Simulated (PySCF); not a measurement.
# NH3: NMR shifts at several levels of theory, part 2 of 2

PySCF 2.14.0. Atoms count from 0. Earlier steps stand in the parts before.

## Step 8: Shielding tensors: PBE0/cc-pVTZ

The job: settings as JSON, then the geometry in Å.

```
{"job": {"kind": "nmr", "xc": "PBE0", "basis": "cc-pVTZ", "pop": false}, "charge": 0, "multiplicity": 1}
N      0.005567     0.002694     0.269341
H      0.924501    -0.196064    -0.106804
H     -0.630350    -0.700539    -0.086466
H     -0.289484     0.898682    -0.098925
```

Level: GIAO PBE0/cc-pVTZ NMR shielding, non-relativistic, gas phase.

Standard output:

```text
coarse grid: 2928 points
cycle   1  E = -56.4835910271  dE = -9.002e-02  |g| = 3.783e-01  |ddm| = 3.507e+00
cycle   2  E = -56.4647695358  dE =  1.882e-02  |g| = 4.940e-01  |ddm| = 1.084e+00
cycle   3  E = -56.5148461686  dE = -5.008e-02  |g| = 1.558e-02  |ddm| = 6.293e-01
cycle   4  E = -56.5148907563  dE = -4.459e-05  |g| = 3.264e-03  |ddm| = 2.133e-02
cycle   5  E = -56.5148927609  dE = -2.005e-06  |g| = 2.217e-04  |ddm| = 4.073e-03
final grid: 27112 points
cycle   6  E = -56.5120260337  dE = -1.430e-05  |g| = 5.729e-03  |ddm| = 2.896e-02
cycle   7  E = -56.5120217334  dE =  4.300e-06  |g| = 7.421e-03  |ddm| = 1.704e-02
cycle   8  E = -56.5120323829  dE = -1.065e-05  |g| = 1.187e-04  |ddm| = 9.533e-03
cycle   9  E = -56.5120323859  dE = -3.058e-09  |g| = 2.849e-05  |ddm| = 1.746e-04
cycle  10  E = -56.5120323862  dE = -2.254e-10  |g| = 3.266e-06  |ddm| = 4.926e-05
converged SCF energy = -56.5120323862

GIAO shielding tensors (ppm)
atom      isotropic    diamagn.    paramagn.     s11        s22        s33       span
  0 N      268.800     310.658     -41.858    232.603    286.890    286.907     54.304
  1 H       31.850      30.811       1.040     26.122     26.935     42.494     16.372
  2 H       31.847      30.809       1.038     26.120     26.931     42.490     16.370
  3 H       31.848      30.809       1.039     26.121     26.932     42.491     16.370
```

Run time: 0.7 s. Hardware: 1 thread, shared host.

In short: δ N0 0.0, H1 -0.10 ppm (means over like atoms).

## Step 9: Shielding tensors: PBE0/aug-cc-pVDZ

The job: settings as JSON, then the geometry in Å.

```
{"job": {"kind": "nmr", "xc": "PBE0", "basis": "aug-cc-pVDZ", "pop": false}, "charge": 0, "multiplicity": 1}
N      0.005567     0.002694     0.269341
H      0.924501    -0.196064    -0.106804
H     -0.630350    -0.700539    -0.086466
H     -0.289484     0.898682    -0.098925
```

Method: GIAO PBE0/aug-cc-pVDZ NMR shielding, non-relativistic, gas phase.

Standard output:

```text
coarse grid: 2928 points
cycle   1  E = -56.4691379150  dE = -8.510e-02  |g| = 3.596e-01  |ddm| = 3.194e+00
cycle   2  E = -56.4440818197  dE =  2.506e-02  |g| = 4.939e-01  |ddm| = 1.010e+00
cycle   3  E = -56.4987839611  dE = -5.470e-02  |g| = 1.554e-02  |ddm| = 6.001e-01
cycle   4  E = -56.4988396216  dE = -5.566e-05  |g| = 2.216e-03  |ddm| = 2.076e-02
cycle   5  E = -56.4988406865  dE = -1.065e-06  |g| = 3.767e-04  |ddm| = 2.685e-03
final grid: 27112 points
cycle   6  E = -56.4996965264  dE = -4.312e-06  |g| = 5.535e-03  |ddm| = 2.576e-02
cycle   7  E = -56.4996908593  dE =  5.667e-06  |g| = 7.608e-03  |ddm| = 1.631e-02
cycle   8  E = -56.4997032424  dE = -1.238e-05  |g| = 9.100e-05  |ddm| = 9.479e-03
cycle   9  E = -56.4997032445  dE = -2.111e-09  |g| = 2.579e-05  |ddm| = 1.303e-04
cycle  10  E = -56.4997032447  dE = -1.993e-10  |g| = 1.765e-06  |ddm| = 4.066e-05
converged SCF energy = -56.4997032447

GIAO shielding tensors (ppm)
atom      isotropic    diamagn.    paramagn.     s11        s22        s33       span
  0 N      271.562     291.001     -19.439    244.557    285.056    285.073     40.515
  1 H       31.820      30.098       1.722     26.286     27.280     41.893     15.607
  2 H       31.817      30.094       1.722     26.284     27.277     41.889     15.604
  3 H       31.817      30.096       1.721     26.285     27.278     41.890     15.605
```

Run time: 0.5 s. Hardware: 1 thread, shared host.

Key values: δ N0 0.0, H1 0.04 ppm (means over like atoms).

## Step 10: NMR shieldings: PBE0/IGLO-III

The job: settings as JSON, then the geometry in Å.

```
{"job": {"kind": "nmr", "xc": "PBE0", "basis": "IGLO-III", "pop": false}, "charge": 0, "multiplicity": 1}
N      0.005567     0.002694     0.269341
H      0.924501    -0.196064    -0.106804
H     -0.630350    -0.700539    -0.086466
H     -0.289484     0.898682    -0.098925
```

With the program's defaults for keys left out, this is: GIAO PBE0/IGLO-III NMR shielding, non-relativistic, gas phase.

Standard output:

```text
coarse grid: 2928 points
cycle   1  E = -56.4896364382  dE = -9.247e-02  |g| = 3.754e-01  |ddm| = 8.889e-01
cycle   2  E = -56.4645444033  dE =  2.509e-02  |g| = 5.178e-01  |ddm| = 4.260e-01
cycle   3  E = -56.5207112107  dE = -5.617e-02  |g| = 1.673e-02  |ddm| = 2.339e-01
cycle   4  E = -56.5207584011  dE = -4.719e-05  |g| = 3.624e-03  |ddm| = 1.245e-02
cycle   5  E = -56.5207606962  dE = -2.295e-06  |g| = 2.702e-04  |ddm| = 2.479e-03
final grid: 27112 points
cycle   6  E = -56.5180438653  dE = -1.438e-05  |g| = 5.630e-03  |ddm| = 1.145e-02
cycle   7  E = -56.5180386988  dE =  5.166e-06  |g| = 7.600e-03  |ddm| = 5.072e-03
cycle   8  E = -56.5180499975  dE = -1.130e-05  |g| = 1.207e-04  |ddm| = 2.918e-03
cycle   9  E = -56.5180500004  dE = -2.914e-09  |g| = 3.217e-05  |ddm| = 8.214e-05
cycle  10  E = -56.5180500007  dE = -2.339e-10  |g| = 3.912e-06  |ddm| = 3.691e-05
converged SCF energy = -56.5180500007

GIAO shielding tensors (ppm)
atom      isotropic    diamagn.    paramagn.     s11        s22        s33       span
  0 N      262.288     316.598     -54.310    230.135    278.355    278.373     48.238
  1 H       31.847      30.736       1.111     26.225     27.110     42.208     15.983
  2 H       31.844      30.736       1.108     26.223     27.106     42.203     15.980
  3 H       31.845      30.735       1.109     26.223     27.107     42.204     15.981
```

Run time: 0.6 s. Hardware: 1 thread, shared host.

This run: δ N0 0.0, H1 -0.01 ppm (means over like atoms).

## Step 11: NMR shieldings: PBE0/pcSseg-0

The job: settings as JSON, then the geometry in Å.

```
{"job": {"kind": "nmr", "xc": "PBE0", "basis": "pcSseg-0", "pop": false}, "charge": 0, "multiplicity": 1}
N      0.005567     0.002694     0.269341
H      0.924501    -0.196064    -0.106804
H     -0.630350    -0.700539    -0.086466
H     -0.289484     0.898682    -0.098925
```

Method: GIAO PBE0/pcSseg-0 NMR shielding, non-relativistic, gas phase.

Standard output:

```text
coarse grid: 2928 points
cycle   1  E = -56.3173517453  dE = -8.826e-02  |g| = 3.081e-01  |ddm| = 1.449e+00
cycle   2  E = -56.3130990089  dE =  4.253e-03  |g| = 3.539e-01  |ddm| = 5.288e-01
cycle   3  E = -56.3385856377  dE = -2.549e-02  |g| = 6.389e-03  |ddm| = 2.956e-01
cycle   4  E = -56.3385955753  dE = -9.938e-06  |g| = 5.512e-04  |ddm| = 7.759e-03
final grid: 27112 points
cycle   5  E = -56.3348123070  dE = -2.898e-06  |g| = 2.887e-03  |ddm| = 5.340e-03
cycle   6  E = -56.3348116850  dE =  6.220e-07  |g| = 3.463e-03  |ddm| = 5.390e-03
cycle   7  E = -56.3348140473  dE = -2.362e-06  |g| = 3.884e-05  |ddm| = 2.564e-03
cycle   8  E = -56.3348140485  dE = -1.184e-09  |g| = 2.367e-06  |ddm| = 1.757e-04
cycle   9  E = -56.3348140485  dE = -7.020e-12  |g| = 2.036e-07  |ddm| = 1.645e-05
converged SCF energy = -56.3348140485

GIAO shielding tensors (ppm)
atom      isotropic    diamagn.    paramagn.     s11        s22        s33       span
  0 N      269.133     315.617     -46.484    226.083    290.645    290.671     64.588
  1 H       33.465      30.688       2.778     27.901     28.748     43.747     15.847
  2 H       33.462      30.686       2.776     27.899     28.746     43.742     15.843
  3 H       33.463      30.686       2.777     27.900     28.746     43.744     15.844
```

Run time: 0.2 s. Hardware: 1 thread, shared host.

In short: δ N0 0.0, H1 -0.17 ppm (means over like atoms).

## Step 12: Shielding tensors: PBE0/pcSseg-2

The job: settings as JSON, then the geometry in Å.

```
{"job": {"kind": "nmr", "xc": "PBE0", "basis": "pcSseg-2", "pop": false}, "charge": 0, "multiplicity": 1}
N      0.005567     0.002694     0.269341
H      0.924501    -0.196064    -0.106804
H     -0.630350    -0.700539    -0.086466
H     -0.289484     0.898682    -0.098925
```

Level: GIAO PBE0/pcSseg-2 NMR shielding, non-relativistic, gas phase.

Standard output:

```text
coarse grid: 2928 points
cycle   1  E = -56.4852780048  dE = -9.349e-02  |g| = 3.762e-01  |ddm| = 1.074e+00
cycle   2  E = -56.4617144981  dE =  2.356e-02  |g| = 5.078e-01  |ddm| = 5.371e-01
cycle   3  E = -56.5164230038  dE = -5.471e-02  |g| = 1.708e-02  |ddm| = 2.980e-01
cycle   4  E = -56.5164748017  dE = -5.180e-05  |g| = 3.058e-03  |ddm| = 1.554e-02
cycle   5  E = -56.5164764062  dE = -1.605e-06  |g| = 2.740e-04  |ddm| = 2.150e-03
final grid: 27112 points
cycle   6  E = -56.5164215664  dE = -1.706e-05  |g| = 5.479e-03  |ddm| = 7.920e-03
cycle   7  E = -56.5164167300  dE =  4.836e-06  |g| = 7.385e-03  |ddm| = 5.738e-03
cycle   8  E = -56.5164276366  dE = -1.091e-05  |g| = 1.167e-04  |ddm| = 3.506e-03
cycle   9  E = -56.5164276390  dE = -2.425e-09  |g| = 3.127e-05  |ddm| = 9.359e-05
cycle  10  E = -56.5164276393  dE = -2.307e-10  |g| = 3.179e-06  |ddm| = 4.711e-05
converged SCF energy = -56.5164276393

GIAO shielding tensors (ppm)
atom      isotropic    diamagn.    paramagn.     s11        s22        s33       span
  0 N      263.581     315.129     -51.547    230.217    280.255    280.273     50.056
  1 H       31.557      31.441       0.115     25.844     26.610     42.215     16.372
  2 H       31.553      31.442       0.111     25.842     26.607     42.211     16.369
  3 H       31.554      31.440       0.114     25.843     26.607     42.212     16.369
```

It took 0.8 s on 1 thread, shared host.

Key values: σ N0 263.6, H1 31.55 ppm (means over like atoms).

## Step 13: Shielding tensors: PBE0/pcSseg-3

The job: settings as JSON, then the geometry in Å.

```
{"job": {"kind": "nmr", "xc": "PBE0", "basis": "pcSseg-3", "pop": false}, "charge": 0, "multiplicity": 1}
N      0.005567     0.002694     0.269341
H      0.924501    -0.196064    -0.106804
H     -0.630350    -0.700539    -0.086466
H     -0.289484     0.898682    -0.098925
```

Level: GIAO PBE0/pcSseg-3 NMR shielding, non-relativistic, gas phase.

Standard output:

```text
coarse grid: 2928 points
cycle   1  E = -56.4932498086  dE = -9.451e-02  |g| = 3.761e-01  |ddm| = 8.509e-01
cycle   2  E = -56.4659416729  dE =  2.731e-02  |g| = 5.267e-01  |ddm| = 6.023e-01
cycle   3  E = -56.5245372733  dE = -5.860e-02  |g| = 1.661e-02  |ddm| = 3.783e-01
cycle   4  E = -56.5245835194  dE = -4.625e-05  |g| = 3.808e-03  |ddm| = 1.373e-02
cycle   5  E = -56.5245860314  dE = -2.512e-06  |g| = 2.834e-04  |ddm| = 3.314e-03
final grid: 27112 points
cycle   6  E = -56.5209264152  dE = -6.820e-05  |g| = 6.088e-03  |ddm| = 8.196e-02
cycle   7  E = -56.5209204975  dE =  5.918e-06  |g| = 8.078e-03  |ddm| = 5.094e-03
cycle   8  E = -56.5209333195  dE = -1.282e-05  |g| = 2.119e-04  |ddm| = 3.569e-03
cycle   9  E = -56.5209333284  dE = -8.874e-09  |g| = 5.170e-05  |ddm| = 2.074e-04
cycle  10  E = -56.5209333289  dE = -5.142e-10  |g| = 4.370e-06  |ddm| = 5.776e-05
converged SCF energy = -56.5209333289

GIAO shielding tensors (ppm)
atom      isotropic    diamagn.    paramagn.     s11        s22        s33       span
  0 N      261.799     316.403     -54.604    229.946    277.716    277.734     47.788
  1 H       31.452      31.147       0.306     25.776     26.575     42.006     16.231
  2 H       31.449      31.145       0.304     25.774     26.571     42.002     16.228
  3 H       31.450      31.143       0.306     25.775     26.572     42.003     16.229
```

Wall time 2.8 s (1 thread, shared host).

In short: σ N0 261.8, H1 31.45 ppm (means over like atoms).

## Step 14: Side by side: NMR shifts

Isotropic shieldings (ppm), means over like atoms, with basis size and wall time:

| run | H1 | N0 | functions | time |
| --- | --- | --- | --- | --- |
| PBE0/6-31G | 33.33 | 263.3 | 15 | 0.2 s |
| PBE0/6-31G* | 32.78 | 261.4 | 20 | 0.2 s |
| PBE0/6-311+G(2d,p) | 32.07 | 263.5 | 45 | 0.4 s |
| PBE0/def2-SVP | 32.03 | 272.0 | 29 | 0.3 s |
| PBE0/def2-TZVP | 32.14 | 267.8 | 49 | 0.5 s |
| PBE0/cc-pVDZ | 32.07 | 275.3 | 29 | 0.3 s |
| PBE0/cc-pVTZ | 31.85 | 268.8 | 72 | 0.7 s |
| PBE0/aug-cc-pVDZ | 31.82 | 271.6 | 50 | 0.5 s |
| PBE0/IGLO-III | 31.85 | 262.3 | 65 | 0.6 s |
| PBE0/pcSseg-0 | 33.46 | 269.1 | 15 | 0.2 s |
| PBE0/pcSseg-2 | 31.55 | 263.6 | 78 | 0.8 s |
| PBE0/pcSseg-3 | 31.45 | 261.8 | 171 | 2.8 s |

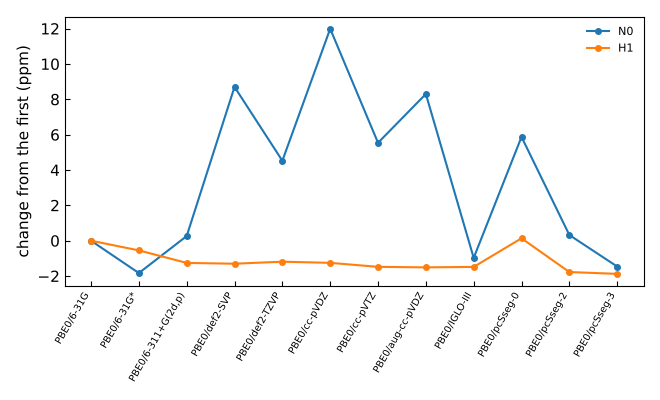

How the tabulated atoms move from run to run.

## Step 15: What came out

What follows sums up all 2 parts.

| quantity | value |
| --- | --- |
| 1H shifts against TMS (PBE0/6-31G, means over atoms taken as alike) | -0.26 ppm |
| shieldings of N (PBE0/6-31G) | N0 263.3 ppm |
| range of the shielding of N0 | 261.4 to 275.3 ppm |

**Reading.** Single values in the summary come from the first run of each kind that ended normally (PBE0/6-31G), which need not be the best level. At PBE0/6-31G: Shielding is most anisotropic at N0 (span 45 ppm, paramagnetic term -54 ppm). In ppm, N0 moves most: its shielding spreads over 13.8 ppm, from 261.4 (PBE0/6-31G*) to 275.3 (PBE0/cc-pVDZ).
